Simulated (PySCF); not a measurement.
# FeH4O4−: ligand-field states

What do calculations give for the ligand-field states of FeH4O4−?

Programs: PySCF 2.14.0, with routines of our own; each step states its level. All values are computed. Atoms count from 0.

## 1. The starting structure

9 atoms, charge -1, states of the metal's open shell are computed; geometry from: model geometry, bond lengths from ionic radii.

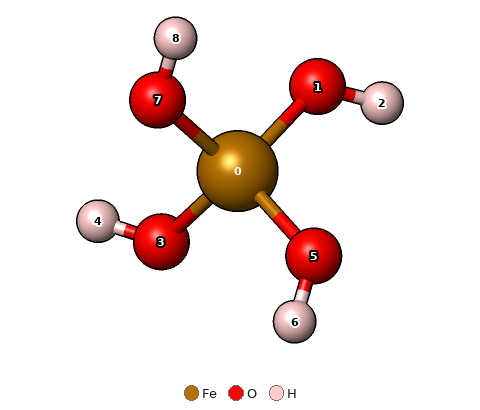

The starting geometry (iron orange, oxygen red, hydrogen pink); sticks join atoms by distance alone.

## 2. Ligand-field states: state-averaged CASSCF in water

Job settings and geometry (Å):

```
{"job": {"kind": "lf", "basis": {"metal": "x2c-TZVPall", "ligand": "x2c-SVPall"}, "nevpt": true, "solvent": "water"}, "charge": -1, "metal": "Fe", "open_shell": "d5"}
Fe     0.000000     0.000000     0.000000
O      1.070985     1.070985     1.070985
H      0.817068     1.948439     1.382754
O     -1.070985    -1.070985     1.070985
H     -0.817068    -1.948439     1.382754
O     -1.070985     1.070985    -1.070985
H     -1.948439     0.817068    -1.382754
O      1.070985    -1.070985    -1.070985
H      1.948439    -0.817068    -1.382754
```

Method: state-averaged CASSCF of the metal d shell, SC-NEVPT2 on the averaged canonical orbitals, state-interaction spin-orbit coupling.

On the command line:

```bash
$ OMP_NUM_THREADS=1 python lf_run.py task.json out
```

One launch serves the whole session: the jobs run in the order shown.

The log of the run:

```text
basis functions 124, electrons 63, active (5e, 5o)
stage 1: DIIS on the effective Fock matrix, level shift 0.30
cycle   1  E = -1567.4273377292  dE = -1.567e+03  max|g| = 2.962e+00
cycle   2  E = -1571.7519357426  dE = -4.325e+00  max|g| = 1.313e+00
cycle   3  E = -1572.9622129195  dE = -1.210e+00  max|g| = 6.462e-01
cycle   4  E = -1573.0404369937  dE = -7.822e-02  max|g| = 1.796e-01
cycle   5  E = -1573.0850908166  dE = -4.465e-02  max|g| = 8.414e-02
cycle   6  E = -1573.0865428657  dE = -1.452e-03  max|g| = 6.043e-02
cycle   7  E = -1573.0893635439  dE = -2.821e-03  max|g| = 2.764e-02
cycle   8  E = -1573.0874676649  dE =  1.896e-03  max|g| = 4.138e-02
cycle   9  E = -1573.0779760898  dE =  9.492e-03  max|g| = 8.078e-02
cycle  10  E = -1573.0390029944  dE =  3.897e-02  max|g| = 1.899e-01
cycle  11  E = -1572.8652706277  dE =  1.737e-01  max|g| = 4.642e-01
cycle  12  E = -1572.1018224627  dE =  7.634e-01  max|g| = 1.056e+00
cycle  13  E = -1570.4958749799  dE =  1.606e+00  max|g| = 1.471e+00
cycle  14  E = -1568.8326226594  dE =  1.663e+00  max|g| = 2.094e+00
cycle  15  E = -1567.6789724171  dE =  1.154e+00  max|g| = 2.547e+00
stage 2: quasi-Newton rotations from the point of smallest gradient
cycle  17  E = -1573.0906429430  dE = -1.279e-03  max|g| = 2.815e-02
cycle  18  E = -1573.0911445464  dE = -5.016e-04  max|g| = 6.942e-03
cycle  19  E = -1573.0911808246  dE = -3.628e-05  max|g| = 6.251e-04
cycle  20  E = -1573.0911829544  dE = -2.130e-06  max|g| = 2.320e-04
cycle  21  E = -1573.0911831625  dE = -2.081e-07  max|g| = 5.700e-05
cycle  22  E = -1573.0911831716  dE = -9.037e-09  max|g| = 1.958e-05
cycle  23  E = -1573.0911831727  dE = -1.128e-09  max|g| = 8.473e-06
converged average energy = -1573.0911831727

 mult deg   label        CASSCF/cm-1   NEVPT2/cm-1
   6   1   6A                  0.0           0.0
   4   1   4A              26333.9       19734.7
   4   2   4E              28597.6       23681.6
   4   2   4E              30847.3       27403.0
   4   1   4B              30847.5       27472.7
   4   1   4B              32384.4       29403.8
   4   1   4A              32365.4       29529.0
   4   1   4A              32215.5       29647.6
   2   2   2E              38535.2       30187.2
   2   1   2B              39558.0       32050.6
   4   2   4E              37907.1       32079.3
   4   1   4B              38120.9       32514.4
   2   1   2A              41207.0       34742.8
   2   1   2B              41177.2       34747.7
   4   1   4B              40324.1       35165.7
   4   1   4A              40441.8       35650.4
   2   1   2B              42471.2       36081.6
   4   2   4E              40466.6       37308.2
   2   2   2E              43225.6       38415.5
   2   1   2A              43999.0       38913.6
   2   2   2E              44098.3       39848.8
   4   1   4A              42700.8       40612.0
   2   1   2B              44925.2       41336.4
   2   2   2E              47886.0       41451.3
   2   1   2A              49235.0       42583.1
   2   1   2A              45874.0       42905.5
   2   1   2B              48263.0       43101.6
   2   1   2B              50523.6       44272.7
   2   2   2E              51536.3       44638.4
   2   1   2A              51508.8       44653.5
   2   2   2E              53322.2       46714.3
   4   2   4E              53617.7       46927.4
   4   1   4A              54359.8       48446.2
   2   1   2B              54659.5       48760.2
   2   1   2A              55550.6       49115.8
   2   1   2B              54833.3       49354.0
   4   1   4B              55593.5       49757.6
   2   1   2A              56754.4       49855.5
   4   1   4B              56029.4       50329.6
   2   1   2B              56397.3       50422.0
   2   1   2A              57481.9       50935.1
   2   2   2E              57308.0       51549.4
   2   2   2E              56786.2       52321.7
   4   2   4E              57166.7       52391.5
   2   1   2B              59556.4       53092.0
   2   2   2E              61185.6       53882.4
   2   2   2E              59644.0       53956.1
   2   1   2A              58675.2       53975.0
   2   2   2E              60438.0       55451.1
   2   1   2B              60776.8       55847.7
   2   1   2A              63264.3       56319.2
   2   1   2B              62241.0       56546.4
   2   1   2A              61062.1       56807.4
   2   2   2E              63790.8       57109.7
   2   1   2B              63833.9       57306.4
   2   1   2A              68161.0       58401.1
   2   1   2A              62199.7       59224.9
   2   1   2B              65092.7       62236.3
   2   2   2E              65886.6       63652.0
   2   1   2A              76815.0       66983.3

spin-orbit levels / cm-1
      0.00  x2  6A 1.00
      0.42  x2  6A 1.00
      1.26  x2  6A 1.00
  19722.89  x2  4A 1.00
  19739.73  x2  4A 1.00
  23634.90  x2  4E 0.99
  23670.64  x2  4E 1.00
  23673.82  x2  4E 1.00
  23697.53  x2  4E 1.00
  27320.05  x2  4E 1.00
  27344.33  x2  4E 0.92 4B 0.08
  27375.57  x2  4E 0.70 4B 0.30
  27456.03  x2  4E 0.77 4B 0.22
  27472.08  x2  4B 0.92 4E 0.07
  27527.20  x2  4E 0.52 4B 0.48
  29394.47  x2  4B 0.99
  29402.37  x2  4B 1.00
  29520.79  x2  4A 0.99
  29527.35  x2  4A 0.99
  29634.19  x2  4A 0.99
  29645.78  x2  4A 0.99
  30047.32  x2  2E 0.97
  30344.41  x2  2E 0.95
  31840.70  x2  4E 0.83 4B 0.09 2B 0.07
  31982.29  x2  4E 0.84 2B 0.08 4B 0.06
  32066.44  x2  4E 0.87 4B 0.12
  32160.61  x2  2B 0.81 4E 0.16
  32197.06  x2  4E 0.99
  32572.44  x2  4B 0.84 4E 0.14
  32573.86  x2  4B 0.87 4E 0.12
```

Wall time 11 s (1 thread of Intel Xeon Platinum 8488C, shared host); peak memory 0.32 GiB.

From this job:

```csv
quantity,value
spin-orbit constant ζ,420 cm⁻¹
```

Powder susceptibility:

```csv
T (K),χT (cm³ K/mol),μ(eff)
2,4.353,5.90
5,4.379,5.92
10,4.383,5.92
20,4.385,5.92
30,4.385,5.92
50,4.385,5.92
75,4.385,5.92
100,4.385,5.92
150,4.385,5.92
200,4.385,5.92
250,4.385,5.92
300,4.385,5.92
```

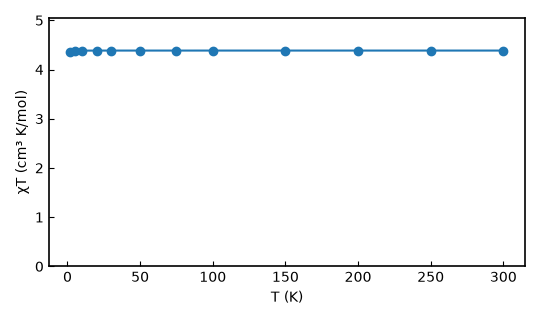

χT against temperature.

## 3. Ligand-field states: state-averaged CASSCF (angle to the S4 axis at 45°) in water

Job settings and geometry (Å):

```
{"job": {"kind": "lf", "basis": {"metal": "x2c-TZVPall", "ligand": "x2c-SVPall"}, "nevpt": true, "solvent": "water", "reuse": true}, "charge": -1, "metal": "Fe", "open_shell": "d5"}
Fe     0.000000     0.000000     0.000000
O      0.927500     0.927500     1.311683
H      0.631815     1.763185     1.693521
O     -0.927500    -0.927500     1.311683
H     -0.631815    -1.763185     1.693521
O     -0.927500     0.927500    -1.311683
H     -1.763185     0.631815    -1.693521
O      0.927500    -0.927500    -1.311683
H      1.763185    -0.631815    -1.693521
```

With the program's defaults for keys left out, this is: state-averaged CASSCF of the metal d shell, SC-NEVPT2 on the averaged canonical orbitals, state-interaction spin-orbit coupling.

The log of the run:

```text
basis functions 124, electrons 63, active (5e, 5o)
start from the orbitals of the previous structure
stage 1: DIIS on the effective Fock matrix, level shift 0.30
cycle   1  E = -1570.5489422180  dE = -1.571e+03  max|g| = 1.942e+00
cycle   2  E = -1572.7472219888  dE = -2.198e+00  max|g| = 4.703e-01
cycle   3  E = -1572.9900293222  dE = -2.428e-01  max|g| = 1.821e-01
cycle   4  E = -1572.9595525316  dE =  3.048e-02  max|g| = 2.307e-01
cycle   5  E = -1573.0285003860  dE = -6.895e-02  max|g| = 1.537e-01
cycle   6  E = -1573.0422834889  dE = -1.378e-02  max|g| = 8.393e-02
cycle   7  E = -1573.0580769158  dE = -1.579e-02  max|g| = 5.830e-02
cycle   8  E = -1573.0563627954  dE =  1.714e-03  max|g| = 4.942e-02
cycle   9  E = -1573.0520338078  dE =  4.329e-03  max|g| = 7.087e-02
cycle  10  E = -1572.9947246184  dE =  5.731e-02  max|g| = 1.930e-01
cycle  11  E = -1572.6908203877  dE =  3.039e-01  max|g| = 5.560e-01
cycle  12  E = -1572.0121308422  dE =  6.787e-01  max|g| = 8.747e-01
cycle  13  E = -1571.0504078964  dE =  9.617e-01  max|g| = 1.013e+00
cycle  14  E = -1569.8920923547  dE =  1.158e+00  max|g| = 1.484e+00
cycle  15  E = -1568.5157485364  dE =  1.376e+00  max|g| = 1.913e+00
stage 2: quasi-Newton rotations from the point of smallest gradient
cycle  17  E = -1573.0636827562  dE = -7.320e-03  max|g| = 3.329e-02
cycle  18  E = -1573.0645061124  dE = -8.234e-04  max|g| = 2.133e-02
cycle  19  E = -1573.0648030383  dE = -2.969e-04  max|g| = 1.991e-03
cycle  20  E = -1573.0648091181  dE = -6.080e-06  max|g| = 3.446e-04
cycle  21  E = -1573.0648097381  dE = -6.200e-07  max|g| = 1.406e-04
cycle  22  E = -1573.0648097873  dE = -4.920e-08  max|g| = 6.280e-05
cycle  23  E = -1573.0648097942  dE = -6.944e-09  max|g| = 1.363e-05
cycle  24  E = -1573.0648097947  dE = -4.147e-10  max|g| = 3.904e-06
converged average energy = -1573.0648097947

 mult deg   label        CASSCF/cm-1   NEVPT2/cm-1
   6   1   6A                  0.0           0.0
   4   2   4E              26856.4       20821.8
   4   1   4A              29338.0       23996.6
   4   2   4E              29088.0       24805.1
   2   1   2B              36553.3       27157.5
   4   1   4B              31764.7       28513.7
   4   1   4B              31438.6       28761.9
   4   1   4A              32103.2       29509.5
   4   2   4E              35375.2       29625.8
   4   1   4A              32405.5       29641.5
   2   2   2E              39888.8       32446.0
   2   1   2B              40123.3       33682.5
   4   1   4B              39390.4       34131.9
   4   1   4B              39570.5       34589.4
   4   1   4A              40268.4       35650.7
   2   2   2E              42061.1       36003.9
   4   1   4A              40107.9       37365.8
   2   2   2E              42908.6       38107.5
   2   1   2A              43698.0       38759.0
   2   1   2A              43768.1       38778.5
   4   2   4E              42418.4       39380.6
   2   1   2B              44175.1       39444.3
   2   1   2B              44260.4       39470.7
   2   2   2E              47394.1       40527.1
   2   2   2E              49146.7       42216.9
   2   1   2B              47871.0       42561.8
   2   1   2A              45736.0       42825.4
   2   1   2B              49129.1       43257.1
   2   1   2A              50452.5       43345.2
   2   2   2E              51642.6       44704.5
   2   1   2A              52131.4       45130.0
   2   1   2A              54169.4       46204.5
   4   1   4A              53340.5       46698.2
   4   1   4B              53930.0       47161.0
   4   2   4E              55061.6       48893.4
   2   1   2B              54240.7       48998.7
   2   2   2E              55183.2       49015.4
   2   1   2B              55747.0       49436.1
   2   1   2A              55352.3       49678.0
   2   1   2B              55577.4       49829.7
   2   1   2A              56453.1       50519.7
   2   2   2E              58170.9       50812.1
   4   1   4B              56834.3       51350.8
   2   1   2B              57092.4       52265.4
   2   2   2E              59460.3       52367.0
   2   1   2A              57675.3       53003.7
   2   1   2A              59453.6       54086.7
   2   2   2E              58589.5       54478.4
   2   1   2B              61169.9       54931.2
   2   1   2A              59937.0       55117.2
   2   1   2B              61822.8       55217.7
   4   2   4E              59150.4       55316.4
   2   1   2A              63030.6       56247.9
   2   2   2E              62138.8       56688.7
   2   1   2A              66661.2       57285.1
   2   2   2E              63729.4       61478.7
   2   2   2E              67019.4       61621.8
   2   1   2B              66254.0       61635.8
   2   1   2B              68158.2       64647.6
   2   1   2B              76338.1       66181.7

spin-orbit levels / cm-1
      0.00  x2  6A 1.00
      0.82  x2  6A 1.00
      1.23  x2  6A 1.00
  20685.43  x2  4E 0.99
  20790.31  x2  4E 1.00
  20851.32  x2  4E 1.00
  20909.93  x2  4E 1.00
  23976.61  x2  4A 0.99
  23993.81  x2  4A 0.99
  24697.14  x2  4E 1.00
  24764.76  x2  4E 0.99
  24833.43  x2  4E 0.99
  24915.32  x2  4E 1.00
  27188.49  x2  2B 0.98
  28490.55  x2  4B 0.97
  28497.14  x2  4B 0.97
  28741.26  x2  4B 0.97
  28759.67  x2  4B 0.97
  29356.40  x2  4E 0.97
  29451.95  x2  4A 0.58 4E 0.41
  29482.57  x2  4A 0.92 4E 0.07
  29569.47  x2  4E 0.49 4A 0.39 4A 0.10
  29640.52  x2  4A 0.89 4E 0.08
  29642.19  x2  4A 0.93 4E 0.05
  29737.03  x2  4E 0.89 4A 0.05 4A 0.04
  29953.46  x2  4E 0.98
  32353.37  x2  2E 0.98
  32581.31  x2  2E 0.98
  33731.39  x2  2B 0.97
  34115.29  x2  4B 0.98
```

It took 7.7 s on 1 thread of Intel Xeon Platinum 8488C, shared host; peak memory 0.34 GiB.

Key values:

```csv
quantity,value
spin-orbit constant ζ,419 cm⁻¹
```

Powder susceptibility:

```csv
T (K),χT (cm³ K/mol),μ(eff)
2,4.350,5.90
20,4.385,5.92
100,4.385,5.92
300,4.385,5.92
```

## 4. Ligand-field states: state-averaged CASSCF (angle to the S4 axis at 50°) in water

Job settings and geometry (Å):

```
{"job": {"kind": "lf", "basis": {"metal": "x2c-TZVPall", "ligand": "x2c-SVPall"}, "nevpt": true, "solvent": "water", "reuse": true}, "charge": -1, "metal": "Fe", "open_shell": "d5"}
Fe     0.000000     0.000000     0.000000
O      1.004808     1.004808     1.192371
H      0.731627     1.862998     1.539476
O     -1.004808    -1.004808     1.192371
H     -0.731627    -1.862998     1.539476
O     -1.004808     1.004808    -1.192371
H     -1.862998     0.731627    -1.539476
O      1.004808    -1.004808    -1.192371
H      1.862998    -0.731627    -1.539476
```

Level: state-averaged CASSCF of the metal d shell, SC-NEVPT2 on the averaged canonical orbitals, state-interaction spin-orbit coupling.

The log of the run:

```text
basis functions 124, electrons 63, active (5e, 5o)
start from the orbitals of the previous structure
stage 1: DIIS on the effective Fock matrix, level shift 0.30
cycle   1  E = -1572.2828542902  dE = -1.572e+03  max|g| = 1.131e+00
cycle   2  E = -1573.0061035860  dE = -7.232e-01  max|g| = 3.152e-01
cycle   3  E = -1573.0573249363  dE = -5.122e-02  max|g| = 8.828e-02
cycle   4  E = -1573.0248981931  dE =  3.243e-02  max|g| = 1.494e-01
cycle   5  E = -1572.8956574681  dE =  1.292e-01  max|g| = 3.462e-01
cycle   6  E = -1572.4848505574  dE =  4.108e-01  max|g| = 6.727e-01
cycle   7  E = -1572.3018776645  dE =  1.830e-01  max|g| = 7.990e-01
cycle   8  E = -1571.9824435541  dE =  3.194e-01  max|g| = 1.023e+00
cycle   9  E = -1571.4742362292  dE =  5.082e-01  max|g| = 1.255e+00
cycle  10  E = -1570.7640857517  dE =  7.102e-01  max|g| = 1.390e+00
cycle  11  E = -1569.9104785464  dE =  8.536e-01  max|g| = 1.800e+00
cycle  12  E = -1568.9707667641  dE =  9.397e-01  max|g| = 2.196e+00
cycle  13  E = -1567.6953982035  dE =  1.275e+00  max|g| = 2.580e+00
cycle  14  E = -1567.5691874872  dE =  1.262e-01  max|g| = 2.540e+00
cycle  15  E = -1568.1712768396  dE = -6.021e-01  max|g| = 2.297e+00
stage 2: quasi-Newton rotations from the point of smallest gradient
cycle  17  E = -1573.0822286062  dE = -2.490e-02  max|g| = 2.483e-02
cycle  18  E = -1573.0840939000  dE = -1.865e-03  max|g| = 2.030e-02
cycle  19  E = -1573.0842992412  dE = -2.053e-04  max|g| = 1.263e-02
cycle  20  E = -1573.0844068823  dE = -1.076e-04  max|g| = 7.491e-04
cycle  21  E = -1573.0844086499  dE = -1.768e-06  max|g| = 2.543e-04
cycle  22  E = -1573.0844088976  dE = -2.477e-07  max|g| = 6.603e-05
cycle  23  E = -1573.0844089072  dE = -9.593e-09  max|g| = 2.768e-05
cycle  24  E = -1573.0844089089  dE = -1.658e-09  max|g| = 7.367e-06
converged average energy = -1573.0844089089

 mult deg   label        CASSCF/cm-1   NEVPT2/cm-1
   6   1   6A                  0.0           0.0
   4   1   4A              27929.5       21932.8
   4   2   4E              27805.4       22428.9
   4   2   4E              30228.8       26457.6
   4   1   4B              31395.5       28541.2
   4   1   4B              32136.9       29008.8
   4   1   4A              32411.0       29604.1
   4   1   4A              32178.2       29604.4
   2   1   2B              38094.7       29735.5
   4   2   4E              36928.3       31512.7
   2   2   2E              39423.9       31531.4
   4   1   4B              39144.0       33929.5
   4   1   4B              39963.5       34615.7
   4   1   4A              40379.1       35584.1
   2   1   2B              41706.4       36166.2
   2   1   2A              42633.5       36899.5
   2   2   2E              42603.2       37311.7
   2   1   2B              43503.7       37921.2
   4   2   4E              41321.1       37940.8
   4   1   4A              41402.1       39153.0
   2   2   2E              43674.0       39184.3
   2   1   2B              44069.8       39314.4
   2   1   2A              44279.3       39697.1
   2   2   2E              48386.5       42519.7
   2   1   2A              49865.0       42798.4
   2   1   2B              48071.2       42885.1
   2   1   2A              45853.6       42936.9
   2   1   2B              49592.6       43366.2
   2   2   2E              50574.8       43484.9
   2   1   2A              52332.5       45627.5
   2   2   2E              52882.9       46212.2
   4   2   4E              53946.2       47287.8
   4   1   4A              53825.8       47500.7
   4   1   4B              54418.3       48158.0
   2   1   2A              55818.5       48633.8
   2   1   2B              55711.2       48995.7
   2   1   2A              55511.5       49326.9
   2   2   2E              55343.3       49635.4
   2   1   2B              55228.3       50015.8
   2   1   2B              55261.7       50132.8
   4   1   4B              56241.3       50517.3
   2   1   2A              57654.5       50902.4
   2   2   2E              59039.4       52412.9
   2   2   2E              57873.8       52974.0
   2   1   2A              58363.7       53614.4
   2   1   2B              58685.8       53787.2
   4   2   4E              58145.2       53822.2
   2   2   2E              60336.8       54194.8
   2   1   2A              59552.6       55049.4
   2   1   2B              62013.8       55312.2
   2   2   2E              61551.9       55340.3
   2   1   2A              62885.6       55855.5
   2   1   2B              61458.7       56206.7
   2   1   2A              60834.5       57209.0
   2   1   2A              67622.1       58035.9
   2   1   2B              64326.8       58228.1
   2   2   2E              65098.2       59204.7
   2   2   2E              64798.3       62453.2
   2   1   2B              66591.5       63289.0
   2   1   2B              76960.9       67101.9

spin-orbit levels / cm-1
      0.00  x2  6A 1.00
      0.12  x2  6A 1.00
      0.18  x2  6A 1.00
  21911.16  x2  4A 0.98
  21921.75  x2  4A 0.97
  22340.84  x2  4E 0.99
  22414.97  x2  4E 0.99
  22446.37  x2  4E 0.99
  22488.55  x2  4E 0.98
  26350.12  x2  4E 1.00
  26408.65  x2  4E 1.00
  26478.66  x2  4E 0.99
  26563.64  x2  4E 1.00
  28534.38  x2  4B 1.00
  28534.48  x2  4B 0.99
  29000.17  x2  4B 0.99
  29003.81  x2  4B 1.00
  29590.08  x2  4A 0.61 4A 0.37
  29590.26  x2  4A 0.83 4A 0.17
  29602.89  x2  4A 0.62 4A 0.38
  29610.91  x2  4A 0.83 4A 0.17
  29731.28  x2  2B 0.96
  31192.60  x2  4E 0.99
  31354.36  x2  2E 0.84 4E 0.14
  31368.44  x2  4E 0.93 2E 0.06
  31654.18  x2  4E 0.85 2E 0.15
  31773.03  x2  2E 0.90 4E 0.07
  31845.78  x2  4E 0.99
  33870.57  x2  4B 0.98
  33914.47  x2  4B 0.99
```

Run time: 7.8 s. Hardware: 1 thread of Intel Xeon Platinum 8488C, shared host; peak memory 0.33 GiB.

From this job:

```csv
quantity,value
spin-orbit constant ζ,419 cm⁻¹
```

Powder susceptibility:

```csv
T (K),χT (cm³ K/mol),μ(eff)
2,4.384,5.92
20,4.385,5.92
100,4.385,5.92
300,4.385,5.92
```

(Part 1 of 3 ends here.)
